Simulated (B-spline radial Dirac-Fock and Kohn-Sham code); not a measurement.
Atomic Gd, N4 (4d3/2) edge at 142.6 eV. Level of theory: the first Born approximation on oscillator strengths in a Dirac–Hartree–Slater potential with a Latter tail, continuum alone (no white lines or fine structure); calculated with a B-spline radial code.

A figure with this caption is to be made: «Energy-differential cross section of an inner-shell edge in electron energy loss, for the beam voltage and collection angle in the key.» What will it show?

The spectrum shows a delayed maximum about 10 eV above the edge: 100 b/eV just above threshold, 130 b/eV at most and 16 b/eV 300 eV higher, for 60 kV, 10 mrad. Integrated over the first 100 eV that is 5940 b.

The computed plot:

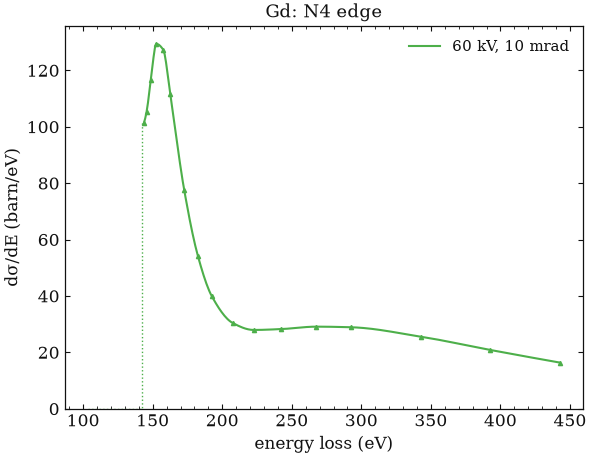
